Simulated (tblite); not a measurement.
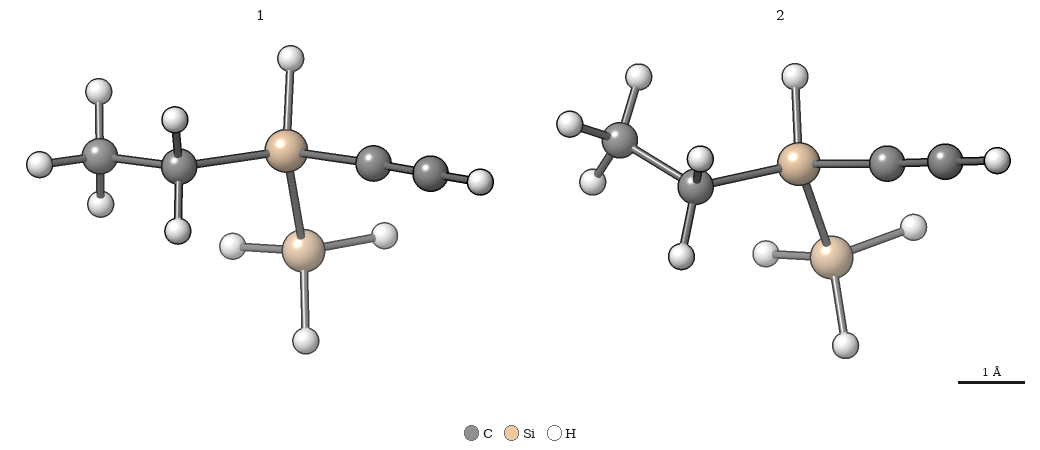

Two geometries of C4H10Si2, drawn at one scale. One is the start of a relaxation, the other its converged end. A ball-and-stick model, seen from a free direction.

All numbers below come from tblite 0.8.0, GFN2-xTB geometry optimisation, gas phase. 

Question: Which of the two is the end point?

Answer: Structure 1 is the relaxed one. After 125 geometry steps the energy has fallen by 0.370 eV. The atom that moves furthest after the best rigid fit is an H atom (0.73 Å). By element the largest moves are H 0.73 Å, C 0.34 Å, Si 0.24 Å. Among the contacts that change: Si–Si 2.227 → 2.317 Å, C–Si 1.833 → 1.913 Å, C–H 1.128 → 1.089 Å, C–Si 1.835 → 1.856 Å. Among the angles between lasting bonds that change: H–Si–H 113.7° → 106.3°, Si–Si–H 108.3° → 114.6°, Si–C–H 114.5° → 109.8°. Among other motions, groups turn about C–Si by about 30°, C–C by about 25°.

Cost: the GFN2-xTB geometry optimisation behind this (16 atoms in its input) took 1.4 s (wall time) on one thread of Arm Neoverse N1, with a peak memory of 0.18 GiB. The host was shared with other jobs.
